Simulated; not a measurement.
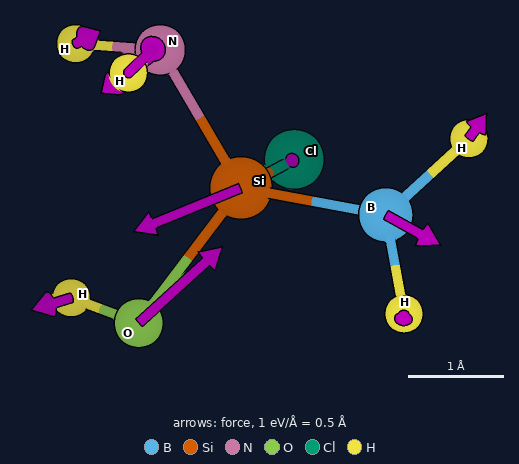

Starting geometry of BSiNH₅OCl (coarse preliminary run) with the computed forces as purple arrows. Style: ball-and-stick. Shown at a tilt.

The start comes from a force field.

All numbers below come from RKS PBE-D4/def2-SVP. (force threshold 0.03 eV/Å; at most 200 steps)

### What follows when this structure is relaxed?

It isn't relaxed: the largest force vector, on the Si atom, is 2.47 eV/Å. The final displacements have little in common with the starting forces (cosine between the two patterns 0.05). The atom that moves furthest after the best rigid fit is an H atom (1.62 Å). Largest moves by element: H 1.62 Å, N 0.82 Å, Cl 0.67 Å, B 0.62 Å, Si 0.61 Å, O 0.41 Å. Some distances before and after: B–N 2.991 → 1.637 Å, N–Si 1.778 → 1.922 Å, O–Si 1.789 → 1.674 Å, H–N 1.109 → 1.027 Å. Bond angles that change, for instance: B–Si–N 108.3° → 49.9°, B–Si–O 108.5° → 126.0°, Si–N–H 106.5° → 121.2°. Over 22 accepted moves (24 points after the start) the energy falls by 113.7 kJ/mol. The largest force component goes from 2.2 to 0.021 eV/Å. The line search rejected the trial steps at points 9, 22 of the run, counted from 0. The run took 30 s on 4 threads of Arm Neoverse V2, on a shared host.
